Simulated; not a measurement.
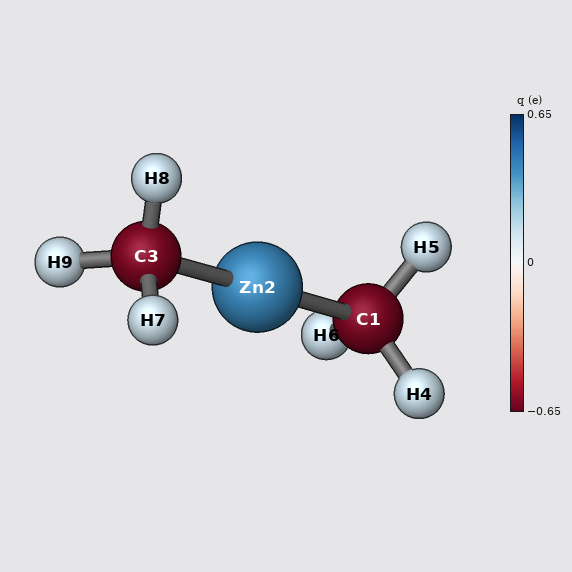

Atoms are coloured by their Mulliken charges. Geometry: relaxed with PBE0-D4/def2-TZVP with one coordinate held away from its value at the minimum. Level of theory: RKS PBE0-D4/def2-TZVP.

Q: Which atom carries the highest charge (most positive or least negative)?

A: Zn2 (0.41 e).

Q: And the lowest?

A: C1 (−0.61 e).

Give the Mulliken charges atom by atom.

| atom | value (e) |
| --- | --- |
| C1 | −0.61 |
| Zn2 | 0.41 |
| C3 | −0.60 |
| H4 | 0.13 |
| H5 | 0.13 |
| H6 | 0.13 |
| H7 | 0.13 |
| H8 | 0.14 |
| H9 | 0.13 |

Mulliken values depend strongly on the basis set and can even reverse the polarity of a bond.

The run behind this (9 atoms in its input) took 7 s of wall time on 8 threads (processor not recorded). The program was a development build.
